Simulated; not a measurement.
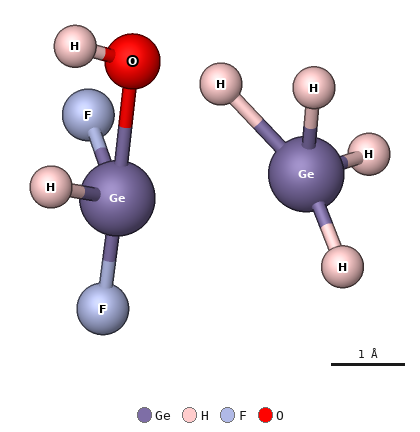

Fig. 1: The starting structure (ball-and-stick view, seen at a tilt). Sticks mark near contacts.

# Geometry relaxation, with input and output: Ge2H6OF2 (part 1 of 2)

System: Ge2H6OF2.
Method: RKS B3LYP/def2-SVP.

The input holds or restrains some coordinates. It belongs to a series of runs on one base structure; here: pulled along the bonds that form and break, towards end A.

## Input
```yaml
crystal:
  periodic: [false, false, false]
  atoms:
    - { symbol: Ge, position_ang: [0.0, 0.0, 0.0] }
    - { symbol: Ge, position_ang: [0.0, 0.0, 2.75] }
    - { symbol: H, position_ang: [-1.3958, -0.4318, 3.2674] }
    - { symbol: H, position_ang: [1.0719, -0.9929, 3.2674] }
    - { symbol: H, position_ang: [0.324, 1.4247, 3.2674] }
    - { symbol: F, position_ang: [1.5842, 0.0, -0.5594] }
    - { symbol: F, position_ang: [-0.7913, 1.3709, -0.5594] }
    - { symbol: H, position_ang: [-0.73, -1.2648, -0.5162] }
    - { symbol: O, position_ang: [-1.9644, 0.0063, 0.6527] }
    - { symbol: H, position_ang: [-2.5113, -0.6223, 0.0819] }
    - { symbol: H, position_ang: [-1.4712, 0.0047, 1.8309] }
basis:
  gaussian: { orbitals: def2-SVP }
hamiltonian:
  xc: b3lyp
relax:
  f_tol: 0.15
  max_steps: 25
  restrain:
    - { distance: [0, 8], at: 2.97, k: 30.0 }
    - { distance: [10, 1], at: 2.75, k: 30.0 }
    - { distance: [0, 1], at: 2.4, k: 30.0 }
    - { distance: [10, 8], at: 1.01, k: 30.0 }
```

Hardware: 4 threads of Arm Neoverse V1, 24 GiB of memory available, shared host.

Launch command:
```bash
dft run input.yaml --threads 4 --pin off --max-ram 5120MiB --backend cpu --events-out ev --progress --plain --runs-dir out
```

## The program's output
```
The last accepted step is kept in [file] (removed where the run ends without a failure and the disk answers)
Engine: dft, aarch64-unknown-linux-gnu
Functional definition: B3LYP
  parameter a0 = 0.2
  parameter ax = 0.72
  parameter ac = 0.81
  exchange = (1 - a0 - ax)*slater_x + ax*b88_x + a0*exact_x
  correlation = (1 - ac)*vwn_rpa_c + ac*lyp_c
1433 factors; integrals over basis functions are off by at most 4.4e-4 eV
mean field evaluation 1: about -120587.6700 eV, gradient 7.0e1 eV
mean field evaluation 2: about -120550.9025 eV, gradient 1.5e2 eV
mean field evaluation 4: about -120595.1713 eV, gradient 1.2e1 eV
mean field evaluation 8: about -120595.4268 eV, gradient 5.2e-1 eV
mean field evaluation 16: about -120595.4274 eV, gradient 7.5e-5 eV
mean field -120595.42739200 eV, -4431.8002141396 hartree, gradient 1.8e-5 eV, S^2 0.000000; 0 other end points of the search recorded, 0 dependent functions left out
the calculation of the forces begins
reference -120595.42766621 eV, -4431.8002242163 hartree; 48, 48 occupied and 88, 88 virtual orbitals, 1433 factors
relax step   1: F+E_penalty+E_count = -120595.42739200 eV  Δ(F+E_penalty+E_count) = +0.000e0 eV  max|allowed force component| = 3.848e0 eV/Å  E_restraint = 30.52119799 eV  max|allowed force component, restraints' pulls added| = 3.226e1 eV/Å  Δτ_max = 0.0000 Å  (29 SCF iters, accepted)
  distance Ge 0 - O 8 = 2.0700 Å
  distance H 10 - Ge 1 = 1.7347 Å
  distance Ge 0 - Ge 1 = 2.7500 Å
  distance H 10 - O 8 = 1.2773 Å
these checks for a lower state are left out or cut short: starts, cluster_reference, orbital_swaps, neighbouring_geometries, increment
1433 factors; integrals over basis functions are off by at most 4.2e-4 eV
mean field -120596.79016692 eV, -4431.8502951938 hartree, gradient 1.0e-5 eV, S^2 0.000000; 0 other end points of the search recorded, 0 dependent functions left out
[... from here on the field's lines of each further geometry are left out, up to the last ...]
relax step   2: F+E_penalty+E_count = -120596.79016692 eV  Δ(F+E_penalty+E_count) = -1.363e0 eV  max|allowed force component| = 4.280e0 eV/Å  E_restraint = 16.02723447 eV  max|allowed force component, restraints' pulls added| = 2.271e1 eV/Å  Δτ_max = 0.1948 Å  (33 SCF iters, accepted)
relax step   3: F+E_penalty+E_count = -120597.39288779 eV  Δ(F+E_penalty+E_count) = -6.027e-1 eV  max|allowed force component| = 5.768e0 eV/Å  E_restraint = 6.63852117 eV  max|allowed force component, restraints' pulls added| = 1.484e1 eV/Å  Δτ_max = 0.1947 Å  (34 SCF iters, accepted)
relax step   4: F+E_penalty+E_count = -120597.88585759 eV  Δ(F+E_penalty+E_count) = -4.930e-1 eV  max|allowed force component| = 4.353e0 eV/Å  E_restraint = 1.79620016 eV  max|allowed force component, restraints' pulls added| = 9.108e0 eV/Å  Δτ_max = 0.1949 Å  (28 SCF iters, accepted)
relax step   5: F+E_penalty+E_count = -120598.63480395 eV  Δ(F+E_penalty+E_count) = -7.489e-1 eV  max|allowed force component| = 2.242e0 eV/Å  E_restraint = 0.17431521 eV  max|allowed force component, restraints' pulls added| = 2.277e0 eV/Å  Δτ_max = 0.1965 Å  (30 SCF iters, accepted)
relax step   6: F+E_penalty+E_count = -120599.09618677 eV  Δ(F+E_penalty+E_count) = -4.614e-1 eV  max|allowed force component| = 8.744e-1 eV/Å  E_restraint = 0.01571042 eV  max|allowed force component, restraints' pulls added| = 6.013e-1 eV/Å  Δτ_max = 0.1944 Å  (30 SCF iters, accepted)
relax step   7: F+E_penalty+E_count = -120599.17081015 eV  Δ(F+E_penalty+E_count) = -7.462e-2 eV  max|allowed force component| = 2.134e0 eV/Å  E_restraint = 0.00871191 eV  max|allowed force component, restraints' pulls added| = 2.161e0 eV/Å  Δτ_max = 0.1953 Å  (28 SCF iters, accepted)
relax step   8: F+E_penalty+E_count = -120599.25736024 eV  Δ(F+E_penalty+E_count) = -8.655e-2 eV  max|allowed force component| = 9.635e-1 eV/Å  E_restraint = 0.00908329 eV  max|allowed force component, restraints' pulls added| = 7.521e-1 eV/Å  Δτ_max = 0.1998 Å  (30 SCF iters, accepted)
relax step   9: F+E_penalty+E_count = -120599.30516739 eV  Δ(F+E_penalty+E_count) = -4.781e-2 eV  max|allowed force component| = 9.219e-1 eV/Å  E_restraint = 0.01002998 eV  max|allowed force component, restraints' pulls added| = 2.913e-1 eV/Å  Δτ_max = 0.2000 Å  (29 SCF iters, accepted)
relax step  10: F+E_penalty+E_count = -120599.32001696 eV  Δ(F+E_penalty+E_count) = -1.485e-2 eV  max|allowed force component| = 7.670e-1 eV/Å  E_restraint = 0.01223391 eV  max|allowed force component, restraints' pulls added| = 4.346e-2 eV/Å  Δτ_max = 0.0868 Å  (28 SCF iters, accepted)
relax step  11: F+E_penalty+E_count = -120599.30387571 eV  Δ(F+E_penalty+E_count) = +1.614e-2 eV  max|allowed force component| = 1.139e0 eV/Å  E_restraint = 0.01194956 eV  max|allowed force component, restraints' pulls added| = 9.724e-1 eV/Å  Δτ_max = 0.1736 Å  (28 SCF iters, rejected (line search))
relax step  12: F+E_penalty+E_count = -120599.32421574 eV  Δ(F+E_penalty+E_count) = -4.199e-3 eV  max|allowed force component| = 7.362e-1 eV/Å  E_restraint = 0.01245140 eV  max|allowed force component, restraints' pulls added| = 2.889e-1 eV/Å  Δτ_max = 0.0847 Å  (28 SCF iters, accepted)
relax step  13: F+E_penalty+E_count = -120599.32620917 eV  Δ(F+E_penalty+E_count) = -1.993e-3 eV  max|allowed force component| = 7.483e-1 eV/Å  E_restraint = 0.01217377 eV  max|allowed force component, restraints' pulls added| = 1.753e-1 eV/Å  Δτ_max = 0.0349 Å  (28 SCF iters, accepted)
relax step  14: F+E_penalty+E_count = -120599.32974570 eV  Δ(F+E_penalty+E_count) = -3.537e-3 eV  max|allowed force component| = 7.403e-1 eV/Å  E_restraint = 0.01262925 eV  max|allowed force component, restraints' pulls added| = 7.431e-2 eV/Å  Δτ_max = 0.0595 Å  (28 SCF iters, accepted)
relax step  15: F+E_penalty+E_count = -120599.32189928 eV  Δ(F+E_penalty+E_count) = +7.846e-3 eV  max|allowed force component| = 1.186e0 eV/Å  E_restraint = 0.00555262 eV  max|allowed force component, restraints' pulls added| = 7.258e-1 eV/Å  Δτ_max = 0.1954 Å  (27 SCF iters, rejected (line search))
relax step  16: F+E_penalty+E_count = -120599.33352683 eV  Δ(F+E_penalty+E_count) = -3.781e-3 eV  max|allowed force component| = 8.106e-1 eV/Å  E_restraint = 0.01119802 eV  max|allowed force component, restraints' pulls added| = 9.766e-2 eV/Å  Δτ_max = 0.0967 Å  (28 SCF iters, accepted)
relax step  17: F+E_penalty+E_count = -120599.33253302 eV  Δ(F+E_penalty+E_count) = +9.938e-4 eV  max|allowed force component| = 1.006e0 eV/Å  E_restraint = 0.00791911 eV  max|allowed force component, restraints' pulls added| = 4.327e-1 eV/Å  Δτ_max = 0.0975 Å  (29 SCF iters, accepted)
relax step  18: F+E_penalty+E_count = -120599.33722417 eV  Δ(F+E_penalty+E_count) = -4.691e-3 eV  max|allowed force component| = 9.227e-1 eV/Å  E_restraint = 0.00826956 eV  max|allowed force component, restraints' pulls added| = 3.688e-1 eV/Å  Δτ_max = 0.0755 Å  (28 SCF iters, accepted)
relax step  19: F+E_penalty+E_count = -120599.34926573 eV  Δ(F+E_penalty+E_count) = -1.204e-2 eV  max|allowed force component| = 6.984e-1 eV/Å  E_restraint = 0.01117080 eV  max|allowed force component, restraints' pulls added| = 1.755e-1 eV/Å  Δτ_max = 0.2000 Å  (27 SCF iters, accepted)
the calculation of the forces begins
reference -120599.35470171 eV, -4431.9445401093 hartree; 48, 48 occupied and 88, 88 virtual orbitals, 1433 factors
relax step  20: F+E_penalty+E_count = -120599.35443017 eV  Δ(F+E_penalty+E_count) = -5.164e-3 eV  max|allowed force component| = 6.086e-1 eV/Å  E_restraint = 0.01249275 eV  max|allowed force component, restraints' pulls added| = 2.204e-2 eV/Å  Δτ_max = 0.0892 Å  (28 SCF iters, accepted)
  distance Ge 0 - O 8 = 2.9668 Å
  distance H 10 - Ge 1 = 2.7572 Å
  distance Ge 0 - Ge 1 = 2.4102 Å
  distance H 10 - O 8 = 0.9842 Å
1433 factors; integrals over basis functions are off by at most 3.9e-4 eV
mean field evaluation 160: about -120599.3404 eV, gradient 7.6e-1 eV
```

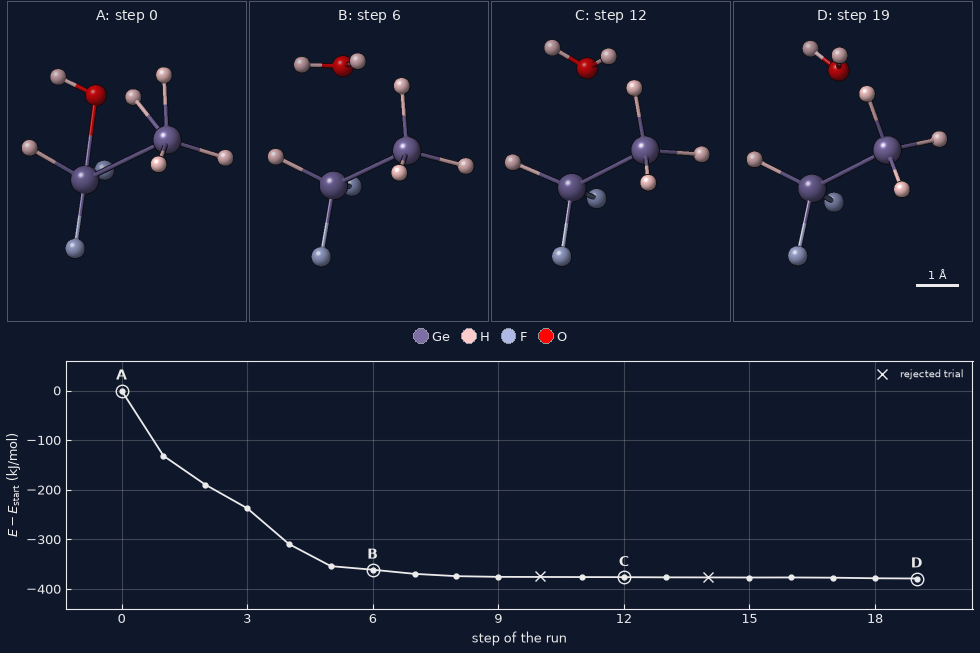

Fig. 2: Frames of the restrained relaxation (ball-and-stick view, seen at a tilt) above the curves, on which the letters mark them (the first geometry is step 0 here and step 1 in the log).

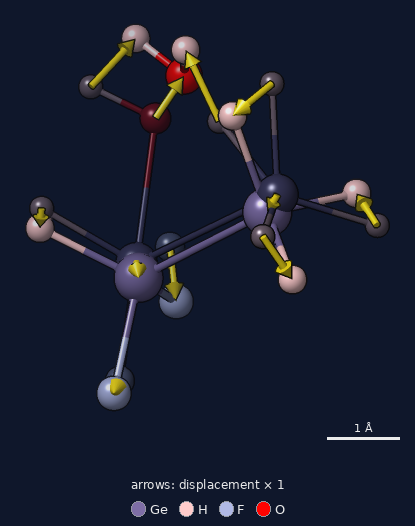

Fig. 3: Start (faint) and end (solid) with the displacements as yellow arrows, at true length (ball-and-stick view, seen at a tilt). The two geometries are laid on each other by the best rigid fit. The largest move after the best rigid fit is that of H11, 1.10 Å. Largest moves by element: H 1.10 Å, F 0.80 Å, O 0.72 Å, Ge 0.32 Å. Among the contacts that change: Ge2–H11 1.735 → 2.757 Å, Ge1–O9 2.070 → 2.967 Å, Ge1–Ge2 2.750 → 2.410 Å, O9–H11 1.277 → 0.984 Å. New bonds form: O9–H11 (1.28 → 0.98 Å). Bonds break: Ge1–O9 (2.07 → 2.97 Å), Ge2–H11 (1.73 → 2.76 Å). Among the angles that change: Ge2–Ge1–H8 109.5° → 121.6°, F6–Ge1–F7 109.5° → 102.2°, F6–Ge1–H8 109.5° → 105.0°. Over 19 geometry steps the energy falls by 378.9 kJ/mol. The largest force component goes from 3.8 to 0.61 eV/Å. The line search rejected the trial steps at points 10, 14 (counted from 0) and went back. (Atoms are counted from 1 in the order of the input.)

```
mean field -120599.35443017 eV, -4431.9445301304 hartree, gradient 1.3e-5 eV, S^2 0.000000; 1 other end points of the search recorded, 0 dependent functions left out
the calculation of the forces begins
reference -120599.35470171 eV, -4431.9445401093 hartree; 48, 48 occupied and 88, 88 virtual orbitals, 1433 factors
Total energy: -120599.35470171 eV, -4431.9445401093 hartree
Atom 0 at     0.307656    -0.092628     0.114064 Å, force    -0.062035    -0.017277    -0.267665 eV/Å
Atom 1 at     0.144032     0.018317     2.516141 Å, force     0.191454     0.051556     0.356220 eV/Å
Atom 2 at    -0.890144    -1.036184     2.980458 Å, force     0.016185    -0.008571     0.013861 eV/Å
Atom 3 at     1.493307    -0.335707     3.173171 Å, force    -0.013993     0.006125    -0.010004 eV/Å
Atom 4 at    -0.320906     1.408757     2.972082 Å, force     0.003108     0.001302    -0.008053 eV/Å
Atom 5 at     1.987953    -0.383680    -0.290441 Å, force     0.000431    -0.007702     0.005522 eV/Å
Atom 6 at     0.019707     1.465984    -0.610161 Å, force    -0.010495     0.020525    -0.000123 eV/Å
Atom 7 at    -0.483219    -1.133025    -0.700720 Å, force     0.007290    -0.002633     0.004433 eV/Å
Atom 8 at    -2.485260     0.181492     1.076512 Å, force     0.092136    -0.557977     0.514729 eV/Å
Atom 9 at    -3.201545    -0.081458     0.482453 Å, force     0.017384     0.013296    -0.000302 eV/Å
Atom 10 at    -2.455482    -0.517068     1.769141 Å, force    -0.241466     0.501357    -0.608617 eV/Å
Dipole moment:    -0.758162    -0.520642     0.430257 e Å
```

## Trajectory as extended XYZ (Å, eV, eV/Å), 20 frames, from step=1 to step=20
```
11
Properties=species:S:1:pos:R:3:forces:R:3 step=1 energy=-120595.42739
Ge    0.0000    0.0000    0.0000   -2.5919  -2.2081   2.4331
Ge    0.0000    0.0000    2.7500    2.8204   0.5645  -0.3582
H    -1.3958   -0.4318    3.2674   -0.2121   0.0257   0.2026
H     1.0719   -0.9929    3.2674   -0.3516   0.0073   0.0496
H     0.3240    1.4247    3.2674   -0.1597  -0.2100   0.1319
F     1.5842    0.0000   -0.5594    2.2712   0.3319  -0.7292
F    -0.7913    1.3709   -0.5594    1.0423   3.0820  -2.1008
H    -0.7300   -1.2648   -0.5162    1.3831  -0.4806  -0.6123
O    -1.9644    0.0063    0.6527   -1.4433  -0.5658   2.8077
H    -2.5113   -0.6223    0.0819    0.5729   0.7179   2.0237
H    -1.4712    0.0047    1.8309   -3.3315  -1.2650  -3.8480
11
Properties=species:S:1:pos:R:3:forces:R:3 step=2 energy=-120596.79017
Ge    0.0829   -0.0009    0.0443   -4.2797  -1.2655   2.3524
Ge    0.1323    0.0035    2.7532   -0.8425   0.5881  -1.2680
H    -1.3825   -0.4274    3.2638    1.0941   0.3322  -0.4677
H     1.0785   -0.9999    3.2720    0.7641  -0.7784   0.5772
H     0.3255    1.4266    3.2701    0.1657   0.1297   0.1937
F     1.6186    0.0025   -0.5700    3.1448   0.2865  -1.2874
F    -0.7709    1.3732   -0.5653    1.3150   1.2357  -1.0168
H    -0.7137   -1.2639   -0.5180    1.3124   0.2154  -0.1031
O    -2.1043    0.0142    0.7181    0.0578   0.8448   2.5947
H    -2.5174   -0.6269    0.0918    0.4102  -0.0386   1.9101
H    -1.6328   -0.0062    1.7227   -3.1420  -1.5498  -3.4851
11
Properties=species:S:1:pos:R:3:forces:R:3 step=3 energy=-120597.39289
Ge    0.1775   -0.0049    0.1024   -5.7682  -0.4913   1.5448
Ge    0.2363    0.0117    2.7280   -2.7673   0.7300  -1.1432
H    -1.3615   -0.4219    3.2531    1.7781   0.4010  -0.7267
H     1.0935   -1.0122    3.2810    1.2810  -1.1712   0.7730
H     0.3298    1.4295    3.2718    0.3673   0.2207   0.1296
F     1.6612    0.0050   -0.5898    3.6717   0.2443  -1.6449
F    -0.7512    1.3671   -0.5649    1.7461  -0.1060  -0.0809
H    -0.6993   -1.2543   -0.5137    1.3998   0.6330   0.3601
O    -2.2521    0.0341    0.7739   -1.3053   1.2542  -0.5164
H    -2.5140   -0.6332    0.1087    0.5991  -0.1171   1.6478
H    -1.8040   -0.0259    1.6322   -1.0024  -1.5977  -0.3431
```

The B3LYP/def2-SVP relaxation behind this (11 atoms in its input) took 58 s on 4 threads of Arm Neoverse V1. The machine was shared, so the time is rough. The program was a development build.
